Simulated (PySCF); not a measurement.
# Two runs on C₅H₁₁FO₂

System: C₅H₁₁FO₂.
Method of run A: GIAO PBE0/pcSseg-1 NMR shielding, non-relativistic, gas phase (PySCF 2.14.0).

The geometry comes from this level: GFN2-xTB. Text and figures count atoms from 1; the logs count them from 0 in places.

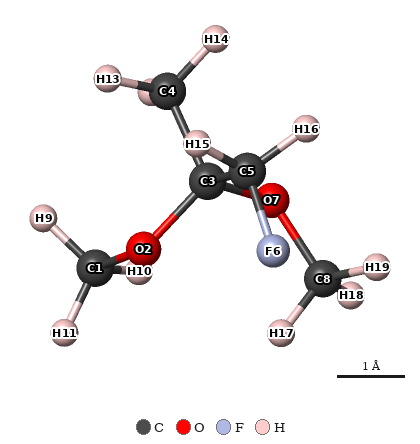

The structure (ball-and-stick view, seen at a tilt; atoms are numbered from 1 in the order of the input). Bond lengths as drawn: C–C 1.54 Å, C–F 1.37 Å, C–H 1.09 Å and C–O 1.41 to 1.42 Å.

### Input file, run A
```
{"job": {"kind": "nmr", "xc": "PBE0", "basis": "pcSseg-1", "pop": false, "grid": 1}, "charge": 0, "multiplicity": 1}
C     -1.705646     0.653375    -0.910178
O     -0.467341    -0.027476    -0.944951
C      0.065938    -0.393800     0.305221
C     -0.856453    -1.328700     1.100941
C      1.366369    -1.162377    -0.013534
F      2.176279    -0.490226    -0.886286
O      0.273941     0.722179     1.134843
C      1.173393     1.705523     0.648860
H     -2.533563    -0.040007    -0.732174
H     -1.708206     1.428033    -0.139122
H     -1.821039     1.110609    -1.891267
H     -1.680399    -0.755899     1.515459
H     -1.240129    -2.109668     0.450913
H     -0.300242    -1.773532     1.919901
H      1.117756    -2.116499    -0.484714
H      1.938009    -1.317567     0.906329
H      1.025776     1.880000    -0.418820
H      0.953697     2.613319     1.208342
H      2.212056     1.411963     0.823340
```

The first line tells a small driver script what to run in PySCF; the rest is the geometry in Å.

Launched with:
```bash
OMP_NUM_THREADS=1 python <driver script> task.json out
```

Hardware: 1 CPU thread, shared host.

### Output (run A)
```
final grid: 68752 points
cycle   1  E = -446.7464663009  dE =  9.203e-01  |g| = 8.540e-01  |ddm| = 3.591e+00
cycle   2  E = -446.6300249862  dE =  1.164e-01  |g| = 1.208e+00  |ddm| = 1.456e+00
cycle   3  E = -446.8736029446  dE = -2.436e-01  |g| = 8.584e-02  |ddm| = 9.102e-01
cycle   4  E = -446.8748502229  dE = -1.247e-03  |g| = 3.332e-02  |ddm| = 7.464e-02
cycle   5  E = -446.8751068373  dE = -2.566e-04  |g| = 6.301e-03  |ddm| = 2.861e-02
cycle   6  E = -446.8751141668  dE = -7.329e-06  |g| = 2.149e-03  |ddm| = 5.308e-03
cycle   7  E = -446.8751148839  dE = -7.171e-07  |g| = 3.956e-04  |ddm| = 1.605e-03
cycle   8  E = -446.8751149065  dE = -2.266e-08  |g| = 1.359e-04  |ddm| = 3.736e-04
cycle   9  E = -446.8751149101  dE = -3.598e-09  |g| = 3.716e-05  |ddm| = 1.349e-04
cycle  10  E = -446.8751149104  dE = -2.545e-10  |g| = 1.202e-05  |ddm| = 4.000e-05
converged SCF energy = -446.8751149104

GIAO shielding tensors (ppm)
atom      isotropic    diamagn.    paramagn.     s11        s22        s33       span
  0 C      136.924     245.674    -108.750    108.423    117.773    184.576     76.153
  1 O      282.833     399.725    -116.892    227.325    283.351    337.822    110.496
  2 C       84.139     243.723    -159.584     63.650     86.139    102.628     38.978
  3 C      164.757     249.290     -84.532    139.611    164.071    190.590     50.979
  4 C       95.161     242.136    -146.975     62.031     82.986    140.466     78.435
  5 F      420.456     474.078     -53.622    370.682    423.285    467.401     96.719
  6 O      276.483     399.171    -122.688    232.356    274.396    322.697     90.341
  7 C      132.926     245.755    -112.829    101.801    115.569    181.407     79.606
  8 H       28.386      30.128      -1.742     23.733     26.406     35.017     11.284
  9 H       28.050      31.140      -3.090     23.536     26.855     33.757     10.221
 10 H       28.143      29.492      -1.349     23.859     25.810     34.760     10.901
 11 H       30.084      31.017      -0.932     26.535     28.752     34.966      8.432
 12 H       30.931      30.805       0.126     27.138     28.218     37.439     10.301
 13 H       30.815      30.404       0.412     27.108     28.893     36.445      9.337
 14 H       27.026      29.658      -2.632     22.137     28.652     30.288      8.151
 15 H       27.035      29.990      -2.955     23.029     28.080     29.996      6.967
 16 H       27.778      31.205      -3.427     24.264     26.031     33.038      8.775
 17 H       28.307      29.420      -1.113     23.915     26.049     34.957     11.042
 18 H       28.144      29.856      -1.711     23.778     26.243     34.411     10.633
```

Run B used a changed input.

### The two runs side by side

| quantity | run A | run B |
| --- | --- | --- |
| outcome | converged | converged |
| total energy (hartree) | −446.875115 | −446.875157 |
| HOMO (eV) | −7.69 | −7.69 |
| LUMO (eV) | 1.49 | 1.49 |
| dipole moment (D) | 1.58 | 1.57 |
| shielding of C1 (ppm) | 136.9 | 136.9 |
| shielding of O2 (ppm) | 282.8 | 282.8 |
| shielding of C4 (ppm) | 164.8 | 164.7 |
| shielding of C5 (ppm) | 95.2 | 95.2 |
| shielding of F6 (ppm) | 420.5 | 420.4 |
| shielding of O7 (ppm) | 276.5 | 276.5 |
| shielding of C8 (ppm) | 132.9 | 132.9 |
| SCF iterations | 10 | 12 |
| basis functions | 191 | 191 |
| wall time (shared host) | 16 s | 29 s |

Which change of the input explains these differences?

The change (lines with − go, lines with + come):
```diff
-"pop": false
-"grid": 1
```

The energy of run B is 0.03 kcal/mol lower, which measures how much it depends on this numerical setting. No shielding changes by as much as 0.05 ppm. The SCF takes 12 iterations against 10.

### Output (run B)
```
coarse grid: 15512 points
cycle   1  E = -446.6721344824  dE =  9.138e-01  |g| = 8.434e-01  |ddm| = 3.593e+00
cycle   2  E = -446.5610603347  dE =  1.111e-01  |g| = 1.188e+00  |ddm| = 1.432e+00
cycle   3  E = -446.7967421848  dE = -2.357e-01  |g| = 8.637e-02  |ddm| = 8.898e-01
cycle   4  E = -446.7980039242  dE = -1.262e-03  |g| = 3.340e-02  |ddm| = 7.457e-02
cycle   5  E = -446.7982616120  dE = -2.577e-04  |g| = 6.152e-03  |ddm| = 2.846e-02
cycle   6  E = -446.7982687618  dE = -7.150e-06  |g| = 1.994e-03  |ddm| = 5.156e-03
final grid: 149152 points
cycle   7  E = -446.8751216348  dE = -5.056e-05  |g| = 1.378e-02  |ddm| = 3.156e-02
cycle   8  E = -446.8750906748  dE =  3.096e-05  |g| = 1.939e-02  |ddm| = 1.988e-02
cycle   9  E = -446.8751567237  dE = -6.605e-05  |g| = 1.327e-03  |ddm| = 1.170e-02
cycle  10  E = -446.8751570900  dE = -3.663e-07  |g| = 1.606e-04  |ddm| = 1.195e-03
cycle  11  E = -446.8751570952  dE = -5.258e-09  |g| = 4.868e-05  |ddm| = 1.596e-04
cycle  12  E = -446.8751570956  dE = -3.455e-10  |g| = 2.706e-05  |ddm| = 5.491e-05
converged SCF energy = -446.8751570956

GIAO shielding tensors (ppm)
atom      isotropic    diamagn.    paramagn.     s11        s22        s33       span
  0 C      136.934     245.674    -108.740    108.431    117.794    184.578     76.147
  1 O      282.836     399.726    -116.890    227.312    283.374    337.823    110.511
  2 C       84.136     243.722    -159.586     63.649     86.134    102.625     38.975
  3 C      164.747     249.284     -84.537    139.605    164.056    190.578     50.973
  4 C       95.174     242.142    -146.968     62.040     83.005    140.477     78.437
  5 F      420.437     474.076     -53.639    370.672    423.258    467.381     96.710
  6 O      276.459     399.170    -122.712    232.338    274.368    322.670     90.332
  7 C      132.932     245.762    -112.829    101.807    115.575    181.415     79.608
  8 H       28.386      30.128      -1.742     23.734     26.407     35.018     11.284
  9 H       28.050      31.139      -3.089     23.536     26.856     33.757     10.222
 10 H       28.143      29.491      -1.348     23.859     25.810     34.761     10.901
 11 H       30.084      31.017      -0.932     26.535     28.752     34.966      8.431
 12 H       30.931      30.805       0.126     27.138     28.218     37.438     10.300
 13 H       30.815      30.404       0.412     27.109     28.893     36.445      9.336
 14 H       27.026      29.658      -2.632     22.137     28.652     30.288      8.151
 15 H       27.035      29.990      -2.956     23.028     28.080     29.996      6.968
 16 H       27.778      31.205      -3.427     24.263     26.031     33.038      8.775
 17 H       28.307      29.420      -1.113     23.914     26.048     34.957     11.042
 18 H       28.144      29.857      -1.712     23.778     26.243     34.411     10.633
```

Hardware used for the timed runs behind this: one thread of Arm Neoverse V2. The machines were shared with other jobs.
